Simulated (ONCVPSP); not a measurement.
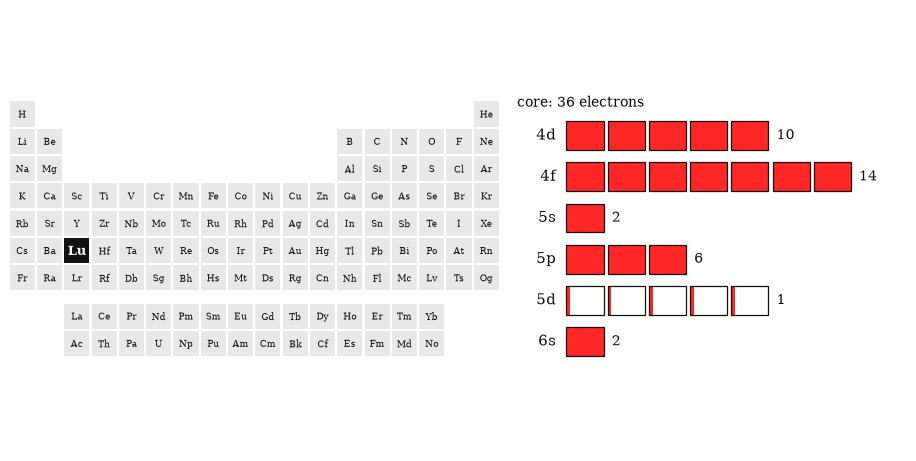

Left, the place of lutetium in the periodic table; right, the valence shells of the reference configuration: a box for each of the 2l + 1 orbitals, shaded by the share of the shell that is filled, with the electron count at the right.

**Pseudopotential generation: Lu (part 1 of 2)**

Lutetium (Lu, Z = 71), core [Kr], reference valence 4d10 4f14 5s2 5p6 5d1 6s2, valence charge 35. Computed at this level: ONCV potential, PBE, fully relativistic, made with ONCVPSP 4.0.1.

### The input
```
# ATOM AND REFERENCE CONFIGURATION
# atsym  z   nc   nv     iexc    psfile
  Lu 71.00    8    6        4      upf
#
#   n    l    f
    1    0    2.00
    2    0    2.00
    2    1    6.00
    3    0    2.00
    3    1    6.00
    3    2   10.00
    4    0    2.00
    4    1    6.00
    4    2   10.00
    4    3   14.00
    5    0    2.00
    5    1    6.00
    5    2    1.00
    6    0    2.00
#
# PSEUDOPOTENTIAL AND OPTIMIZATION
# lmax
    3
#
#   l,   rc,      ep,       ncon, nbas, qcut
    0    1.75    0.00    3    6    8.90
    1    1.45    0.00    4    9    4.70
    2    0.75    0.00    3    7   23.40
    3    0.60    0.00    5    8   16.00
#
# LOCAL POTENTIAL
# lloc, lpopt,  rc(5),   dvloc0
    3    5    0.60    0.00
#
# VANDERBILT-KLEINMAN-BYLANDER PROJECTORs
# l, nproj, debl
    0    2    3.40
    1    1    0.40
    2    2    2.90
    3    0    0.50
#
# MODEL CORE CHARGE
# icmod, fcfact, rcfact
    0    0.00    0.00
#
# LOG DERIVATIVE ANALYSIS
# epsh1, epsh2, depsh
   -9.00    5.00    0.04
#
# OUTPUT GRID
# rlmax, drl
    6.00    0.01
#
# TEST CONFIGURATIONS
# ncnf
    4
# nvcnf
#   n    l    f
    6
    4    2   10.00
    4    3   14.00
    5    0    2.00
    5    1    6.00
    5    2    1.00
    6    0    1.00
#
    6
    4    2   10.00
    4    3   14.00
    5    0    2.00
    5    1    6.00
    5    2    1.00
    6    0    0.00
#
    6
    4    2   10.00
    4    3   14.00
    5    0    2.00
    5    1    6.00
    5    2    0.00
    6    0    0.00
#
    6
    4    2   10.00
    4    3   14.00
    5    0    2.00
    5    1    6.00
    5    2    0.00
    6    0    2.00
#
```

Run as:
```bash
oncvpspr.x < Lu.dat > Lu.out
```

### Log (extracts)
```
ONCVPSP  (Optimized Norm-Conservinng Vanderbilt PSeudopotential)
relativistic version 4.0.1

#   n    l    f        energy (Ha)
    1    0    2.00    -2.3212540D+03
    2    0    2.00    -3.9487895D+02
    2    1    6.00    -3.3578295D+02    -3.7685462D+02
    3    0    2.00    -8.9484129D+01
    3    1    6.00    -7.2760153D+01    -8.1520706D+01
    3    2   10.00    -5.7350016D+01    -5.9262378D+01
    4    0    2.00    -1.7813609D+01
    4    1    6.00    -1.2579406D+01    -1.4572433D+01
    4    2   10.00    -6.8920827D+00    -7.2558850D+00
    4    3   14.00    -3.2782712D-01    -3.8376930D-01
    5    0    2.00    -2.2388687D+00
    5    1    6.00    -1.0918315D+00    -1.3445209D+00
    5    2    1.00    -5.9932637D-02    -7.1585455D-02
    6    0    2.00    -1.7126999D-01

Reference configufation results
  iterations    37
  all-electron total energy (Ha)   -1.45810882D+04

Begin loop to  construct optimized pseudo wave functions
and semi-local pseudopoentials for all angular momenta

Calculating optimized projector #   1

 for l=   0

    Fraction of norm inside rc  0.917918
    Optimizing pswf for qcut=   8.89 a_B^-1,  ecut=  39.52 Ha
    Residual kinetic energy error=  1.43D-07 Ha

    Energy error per electron        Cutoff
         Ha          eV             Ha
         0.01000     0.27211       16.63
         0.00100     0.02721       21.45
         0.00010     0.00272       25.22
         0.00001     0.00027       28.33

Calculating optimized projector #   2

 for l=   0

    Fraction of norm inside rc  0.042872
    Optimizing pswf for qcut=   8.89 a_B^-1,  ecut=  39.52 Ha
    Residual kinetic energy error=  5.86D-09 Ha

    Energy error per electron        Cutoff
         Ha          eV             Ha
         0.01000     0.27211       12.60
         0.00100     0.02721       18.95
         0.00010     0.00272       24.09
         0.00001     0.00027       28.36

Calculating optimized projector #   1

 for l=   1

    Fraction of norm inside rc  0.572761
    Optimizing pswf for qcut=   4.69 a_B^-1,  ecut=  10.99 Ha
    Residual kinetic energy error=  8.00D-03 Ha

    Energy error per electron        Cutoff
         Ha          eV             Ha
         0.01000     0.27211        7.67
         0.00100     0.02721       84.52
         0.00010     0.00272      129.63
         0.00001     0.00027      167.05

Calculating optimized projector #   1

 for l=   1

    Fraction of norm inside rc  0.665356
    Optimizing pswf for qcut=   4.69 a_B^-1,  ecut=  10.99 Ha
    Residual kinetic energy error=  4.22D-03 Ha

    Energy error per electron        Cutoff
         Ha          eV             Ha
         0.01000     0.27211        7.83
         0.00100     0.02721       72.40
         0.00010     0.00272      127.44
         0.00001     0.00027      163.71

Calculating optimized projector #   1

 for l=   2

    Fraction of norm inside rc  0.840706
    Optimizing pswf for qcut=  23.39 a_B^-1,  ecut= 273.47 Ha
    Residual kinetic energy error=  3.94D-08 Ha

    Energy error per electron        Cutoff
         Ha          eV             Ha
         0.01000     0.27211      123.04
         0.00100     0.02721      148.32
         0.00010     0.00272      169.57
         0.00001     0.00027      186.52

Calculating optimized projector #   2

 for l=   2

    Fraction of norm inside rc  0.014353
    Optimizing pswf for qcut=  23.39 a_B^-1,  ecut= 273.47 Ha
    Residual kinetic energy error=  1.27D-09 Ha

    Energy error per electron        Cutoff
         Ha          eV             Ha
         0.01000     0.27211       85.36
         0.00100     0.02721      117.04
         0.00010     0.00272      145.28
         0.00001     0.00027      169.88

Calculating optimized projector #   1

 for l=   2

    Fraction of norm inside rc  0.854960
    Optimizing pswf for qcut=  23.39 a_B^-1,  ecut= 273.47 Ha
    Residual kinetic energy error=  3.31D-08 Ha

    Energy error per electron        Cutoff
         Ha          eV             Ha
         0.01000     0.27211      128.46
         0.00100     0.02721      155.00
         0.00010     0.00272      177.65
         0.00001     0.00027      196.33

Calculating optimized projector #   2

 for l=   2

    Fraction of norm inside rc  0.015778
    Optimizing pswf for qcut=  23.39 a_B^-1,  ecut= 273.47 Ha
    Residual kinetic energy error=  2.28D-09 Ha

    Energy error per electron        Cutoff
         Ha          eV             Ha
         0.01000     0.27211       90.79
         0.00100     0.02721      123.58
         0.00010     0.00272      152.97
         0.00001     0.00027      178.71

Calculating optimized projector #   1

 for l=   3

    Fraction of norm inside rc  0.465494
    Optimizing pswf for qcut=  15.97 a_B^-1,  ecut= 127.49 Ha
    Residual kinetic energy error=  1.26D+00 Ha

    Energy error per electron        Cutoff
         Ha          eV             Ha
         0.01000     0.27211      674.98
         0.00100     0.02721      754.10
         0.00010     0.00272      834.75
         0.00001     0.00027     1178.86

Calculating optimized projector #   1

 for l=   3

    Fraction of norm inside rc  0.478675
    Optimizing pswf for qcut=  15.97 a_B^-1,  ecut= 127.49 Ha
    Residual kinetic energy error=  1.34D+00 Ha

    Energy error per electron        Cutoff
         Ha          eV             Ha
         0.01000     0.27211      677.58
         0.00100     0.02721      755.88
         0.00010     0.00272      839.17
         0.00001     0.00027     1145.70

Construct Vanderbilt / Kleinmman-Bylander projectors

B matrix Hermiticity error, ll=  0  kap= -1
   1   2    2.1121D-04

  Orthonormal projector coefficients  3.9421E+01  2.9421E+01

B matrix Hermiticity error, ll=  2  kap= -3
   1   2    1.5456D-03

  Orthonormal projector coefficients  4.9706E+01 -3.9668E+01

B matrix Hermiticity error, ll=  2  kap=  2
   1   2    1.7450D-03

  Orthonormal projector coefficients  4.9973E+01 -3.4352E+01

 Orthonormal scalar projector coefficients, l =  1
  2.3669E+01  3.2322E-02

 Orthonormal spin-orbit projector coefficients, l =  1
 -2.5698E+00  5.9538E-01

 Orthonormal scalar projector coefficients, l =  2
  4.9803E+01 -3.7532E+01  8.3485E-03 -8.0672E-03

 Orthonormal spin-orbit projector coefficients, l =  2
 -2.2349E+00 -6.2273E-01  5.5115E-01  7.2941E-02

 Orthonormal scalar projector coefficients, l =  3

 Orthonormal spin-orbit projector coefficients, l =  3

Pseudoatom total energy -696.015337

Diagnostic tests using Vanderbilt-Kleinman-Bylander pseudopotentials
  relativistic with J = L +/- 1/2 projectors

   l  kap   rcore       rmatch      e in        delta e    norm test   slope test

   0  -1   1.7527405   1.8059575  -2.2388687   0.0000006   1.0001757   1.0001728
   0  -1   1.7527405   1.8059575  -0.1712700   0.0000034   1.0000444   1.0000339

   1  -2   1.4560631   1.5002724  -1.0918315  -0.0000188   0.9999969   1.0000338
   1   1   1.4560631   1.5002724  -1.3445209  -0.0000037   0.9999991   1.0000021

   2  -3   0.7540538   0.7769485  -6.8920827  -0.0009870   1.0006997   1.0007664
   2   2   0.7540538   0.7769485  -7.2558850  -0.0005880   1.0007544   1.0006950
   2  -3   0.7540538   0.7769485  -0.0599326   0.0000150   0.9999161   1.0002935
   2   2   0.7540538   0.7769485  -0.0715855   0.0001111   1.0006489   1.0008752

   3  -4   0.6007296   0.6189691  -0.3278271  -0.0228761   0.9983255   0.9761392
   3   3   0.6007296   0.6189691  -0.3837693   0.0330661   1.0022843   1.0309758

Diagnostic tests using Vanderbilt-Kleinman-Bylander pseudopotentials
  relativistic with scalar and spin-orbit non-local projectors

   l  kap   rcore       rmatch      e in        delta e    norm test   slope test

   0  -1   1.7527405   1.8059575  -2.2388687   0.0000006   1.0001757   1.0001728
   0  -1   1.7527405   1.8059575  -0.1712700   0.0000034   1.0000444   1.0000339

   1  -2   1.4560631   1.5002724  -1.0918315  -0.0000188   0.9999969   1.0000338
   1   1   1.4560631   1.5002724  -1.3445209  -0.0000037   0.9999991   1.0000021

   2  -3   0.7540538   0.7769485  -6.8920827  -0.0012323   1.0008091   1.0008449
   2   2   0.7540538   0.7769485  -7.2558850  -0.0009640   1.0008779   1.0007749
   2  -3   0.7540538   0.7769485  -0.0599326  -0.0000184   0.9991431   1.0000982
   2   2   0.7540538   0.7769485  -0.0715855   0.0000698   0.9999245   1.0006835

   3  -4   0.6007296   0.6189691  -0.3278271  -0.0228761   0.9983255   0.9761392
   3   3   0.6007296   0.6189691  -0.3837693   0.0330661   1.0022843   1.0309758

Ghost test for J = L + 1/2

 Testing for bound ghosts
   n   l    E NL Schr. Eq   E Basis Diag.   E Cutoff

       0                     -174.346096     41.75  WARNING - GHOST(-)
       0                      -25.735960     41.75  WARNING - GHOST(-)
   1   0       -2.238868       -2.220842     41.75
   2   0       -0.171267       -0.098041     41.75

       1                      -76.128034    142.66  WARNING - GHOST(-)
       1                      -13.530688    142.66  WARNING - GHOST(-)
   2   1       -1.091850       -1.083434    142.66

   3   2       -6.893070       -6.868025    456.21
   4   2       -0.059918        0.830809    456.21

 Testing for highly-localized positive-energy ghosts
       l    <radius>/rc     E Basis Diag.   E Cutoff

Ghost test for J = L - 1/2

 Testing for bound ghosts
   n   l    E NL Schr. Eq   E Basis Diag.   E Cutoff

       0                     -174.346096     41.75  WARNING - GHOST(-)
       0                      -25.735960     41.75  WARNING - GHOST(-)
   1   0       -2.238868       -2.220842     41.75
   2   0       -0.171267       -0.098041     41.75

       1                      -75.181824    142.66  WARNING - GHOST(-)
       1                      -11.132020    142.66  WARNING - GHOST(-)
   2   1       -1.344525       -1.332515    142.66

   3   2       -7.256473       -7.229682    456.21
   4   2       -0.071474        0.767353    456.21

 Testing for highly-localized positive-energy ghosts
       l    <radius>/rc     E Basis Diag.   E Cutoff

       2        0.967132       40.924698    456.21  WARNING - GHOST(+)

Test configuration 0

   n   l kap    f        eae           eps        diff
   1   0  -1  2.0000-2321.25399568
   2   0  -1  2.0000 -394.87894584
   2   1  -2  4.0000 -335.78294855
   2   1   1  2.0000 -376.85462257
   3   0  -1  2.0000  -89.48412913
   3   1  -2  4.0000  -72.76015320
   3   1   1  2.0000  -81.52070578
   3   2  -3  6.0000  -57.35001581
   3   2   2  4.0000  -59.26237787
   4   0  -1  2.0000  -17.81360906
   4   1  -2  4.0000  -12.57940568
   4   1   1  2.0000  -14.57243291
   4   2  -3  6.0000   -6.89208265   -6.89306963   -9.87E-04
   4   2   2  4.0000   -7.25588505   -7.25647300   -5.88E-04
   4   3  -4  8.0000   -0.32782712   -0.35070318   -2.29E-02
   4   3   3  6.0000   -0.38376930   -0.35070318    3.31E-02
   5   0  -1  2.0000   -2.23886868   -2.23886805    6.25E-07
   5   1  -2  4.0000   -1.09183148   -1.09185030   -1.88E-05
   5   1   1  2.0000   -1.34452092   -1.34452458   -3.66E-06
   5   2  -3  0.6000   -0.05993264   -0.05991765    1.50E-05
   5   2   2  0.4000   -0.07158545   -0.07147431    1.11E-04
   6   0  -1  2.0000   -0.17126999   -0.17126660    3.38E-06

    Total energies and differences
      AE_ref= -1.45810882E+04  AE_tst= -1.45810882E+04  dif=  0.00E+00
      PS_ref= -6.96015337E+02  PS_tst= -6.96015337E+02  dif=  2.27E-12
      PSP excitation error= -2.27E-12

Test configuration 1

   n   l kap    f        eae           eps        diff
   1   0  -1  2.0000-2321.50221007
   2   0  -1  2.0000 -395.12561701
   2   1  -2  4.0000 -336.02966918
   2   1   1  2.0000 -377.10145659
   3   0  -1  2.0000  -89.73034922
   3   1  -2  4.0000  -73.00637440
   3   1   1  2.0000  -81.76695569
   3   2  -3  6.0000  -57.59622340
   3   2   2  4.0000  -59.50859386
   4   0  -1  2.0000  -18.05994270
   4   1  -2  4.0000  -12.82577308
   4   1   1  2.0000  -14.81877057
   4   2  -3  6.0000   -7.13841718   -7.13935591   -9.39E-04
   4   2   2  4.0000   -7.50221694   -7.50273358   -5.17E-04
   4   3  -4  8.0000   -0.57406465   -0.59692119   -2.29E-02
   4   3   3  6.0000   -0.63002560   -0.59692119    3.31E-02
   5   0  -1  2.0000   -2.48543109   -2.48557615   -1.45E-04
   5   1  -2  4.0000   -1.33837792   -1.33846296   -8.50E-05
   5   1   1  2.0000   -1.59118080   -1.59128948   -1.09E-04
   5   2  -3  0.6000   -0.28352433   -0.28347756    4.68E-05
   5   2   2  0.4000   -0.29800785   -0.29784441    1.63E-04
   6   0  -1  1.0000   -0.37516151   -0.37516313   -1.62E-06

    Total energies and differences
      AE_ref= -1.45810882E+04  AE_tst= -1.45808174E+04  dif=  2.71E-01
      PS_ref= -6.96015337E+02  PS_tst= -6.95744572E+02  dif=  2.71E-01
      PSP excitation error=  3.76E-05

Test configuration 2

psatom_r: WARNING lschvkbb convergence error n,l,kap,iter=   4   2  -3


ea(ii),et,emin,emax -6.501370E-02 -7.151507E-02 -7.151507E-02 -7.151507E-02

psatom_r: WARNING lschvkbb convergence error n,l,kap,iter=   3   2  -3


ea(ii),et,emin,emax -6.906784E+00 -6.216105E+00 -6.216105E+00 -6.216105E+00

psatom_r: WARNING lschvkbb convergence error n,l,kap,iter=   4   3  -4


ea(ii),et,emin,emax -3.644266E-01 -3.279839E-01 -3.279839E-01 -3.279839E-01

psatom_r: WARNING lschvkbb convergence error n,l,kap,iter=   1   0  -1


ea(ii),et,emin,emax -2.252671E+00 -2.027404E+00 -2.027404E+00 -2.027404E+00

psatom_r: WARNING lschvkbb convergence error n,l,kap,iter=   2   1  -2


ea(ii),et,emin,emax -1.105556E+00 -9.950005E-01 -9.950005E-01 -9.950005E-01

psatom_r: WARNING lschvkbb convergence error n,l,kap,iter=   4   2  -3


ea(ii),et,emin,emax -6.501370E-02 -5.851233E-02 -5.851233E-02 -5.851233E-02

psatom_r: WARNING lschvkbb convergence error n,l,kap,iter=   2   0  -1


ea(ii),et,emin,emax -1.820061E-01 -1.638055E-01 -1.638055E-01 -1.638055E-01
run_config_r: WARNING for fully non-local PS atom,
 WARNING no output for configuration 3

Test configuration 3

psatom_r: WARNING lschvkbb convergence error n,l,kap,iter=   4   2  -3


ea(ii),et,emin,emax -5.991765E-02 -6.590941E-02 -6.590941E-02 -6.590941E-02

psatom_r: WARNING lschvkbb convergence error n,l,kap,iter=   3   2  -3


ea(ii),et,emin,emax -6.904088E+00 -6.213679E+00 -6.213679E+00 -6.213679E+00

psatom_r: WARNING lschvkbb convergence error n,l,kap,iter=   4   3  -4


ea(ii),et,emin,emax -3.615709E-01 -3.254139E-01 -3.254139E-01 -3.254139E-01

psatom_r: WARNING lschvkbb convergence error n,l,kap,iter=   1   0  -1


ea(ii),et,emin,emax -2.249364E+00 -2.024427E+00 -2.024427E+00 -2.024427E+00

psatom_r: WARNING lschvkbb convergence error n,l,kap,iter=   2   1  -2


ea(ii),et,emin,emax -1.102036E+00 -9.918327E-01 -9.918327E-01 -9.918327E-01

psatom_r: WARNING lschvkbb convergence error n,l,kap,iter=   4   2  -3


ea(ii),et,emin,emax -5.991765E-02 -5.392588E-02 -5.392588E-02 -5.392588E-02

psatom_r: WARNING lschvkbb convergence error n,l,kap,iter=   2   0  -1


ea(ii),et,emin,emax -1.784040E-01 -1.605636E-01 -1.605636E-01 -1.605636E-01
run_config_r: WARNING for fully non-local PS atom,
 WARNING no output for configuration 4

Test configuration 4

   n   l kap    f        eae           eps        diff
   1   0  -1  2.0000-2321.57667889
   2   0  -1  2.0000 -395.20376578
   2   1  -2  4.0000 -336.10779765
   2   1   1  2.0000 -377.17940573
   3   0  -1  2.0000  -89.80683870
   3   1  -2  4.0000  -73.08285769
   3   1   1  2.0000  -81.84350704
   3   2  -3  6.0000  -57.67312235
   3   2   2  4.0000  -59.58554052
   4   0  -1  2.0000  -18.13704541
   4   1  -2  4.0000  -12.90332746
   4   1   1  2.0000  -14.89599740
   4   2  -3  6.0000   -7.21658158   -7.21745080   -8.69E-04
   4   2   2  4.0000   -7.58024514   -7.58075667   -5.12E-04
   4   3  -4  8.0000   -0.65251203   -0.67544765   -2.29E-02
   4   3   3  6.0000   -0.70852865   -0.67544765    3.31E-02
   5   0  -1  2.0000   -2.56589879   -2.56547350    4.25E-04
   5   1  -2  4.0000   -1.41200575   -1.41186195    1.44E-04
   5   1   1  2.0000   -1.66796116   -1.66763144    3.30E-04
   5   2  -3  0.0000   -0.33093582   -0.33093582    0.00E+00
   5   2   2  0.0000   -0.34721479   -0.34721479    0.00E+00
   6   0  -1  2.0000   -0.40593573   -0.40589252    4.32E-05

    Total energies and differences
      AE_ref= -1.45810882E+04  AE_tst= -1.45808950E+04  dif=  1.93E-01
      PS_ref= -6.96015337E+02  PS_tst= -6.95822160E+02  dif=  1.93E-01
      PSP excitation error=  1.06E-04
```

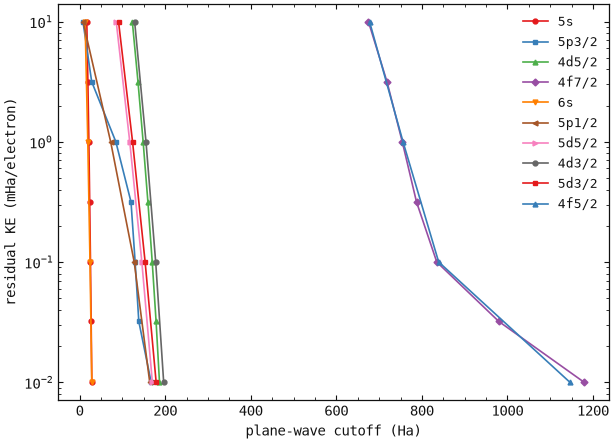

Residual kinetic energy of the pseudo-waves (the first of each channel, and further valence shells) beyond the plane-wave cutoff, as the generator prints it.

- Cutoffs for the occupied states: 756 Ha for 1 mHa and 839 Ha for 0.1 mHa per electron. The first is set by 4f5/2.
- Cutoffs for 1 mHa per electron: 4f5/2: 756 Ha; 4f7/2: 754 Ha; 4d3/2: 155 Ha; 4d5/2: 148 Ha; 5d3/2: 124 Ha; 5d5/2: 117 Ha; 5p3/2: 85 Ha; 5p1/2: 72 Ha; 5s: 21 Ha; 6s: 19 Ha. The potential isn't sound: its ghost test gives GHOST(-) flagged for s at -4744.2 eV, s at -700.3 eV, p3/2 at -2071.5 eV, p3/2 at -368.2 eV, p1/2 at -2045.8 eV; no localised positive-energy state flagged (flags above 300 eV left out) (the first five of each kind); the pseudo-atom misses its own reference levels by up to 0.90 eV.

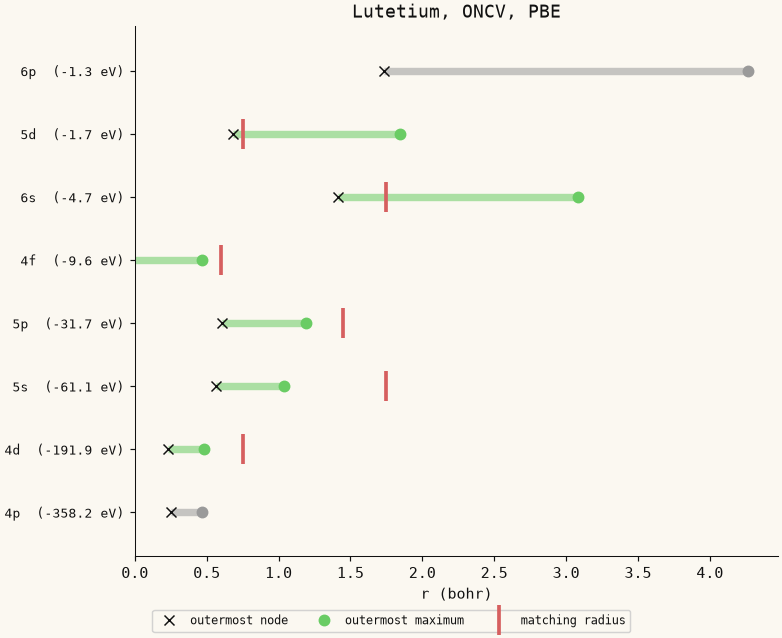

Outer shells of the all-electron reference atom: each bar runs from the outermost node (or the nucleus) to the outermost maximum of u(r); the tick is the radius chosen for the pseudo-wave. Shells without a tick have no pseudo-wave of their own. Levels, nodes and maxima are from ld1.x, scalar-relativistic.

- Radii against the shells: 4d: 0.75 bohr, outside the maximum; 5s: 1.75 bohr, outside the maximum; 5p: 1.45 bohr, outside the maximum; 4f: 0.60 bohr, outside the maximum; 6s: 1.75 bohr, between node and maximum; 5d: 0.75 bohr, between node and maximum.

(Continued in part 2.) Outcome of the run: generated, with a ghost state; no spin-orbit splitting in 4f; the pseudo-atom misses its reference levels by up to 0.90 eV (4f).

Cost: the ONCVPSP run behind this took 10 s of wall time on one thread (processor not recorded).
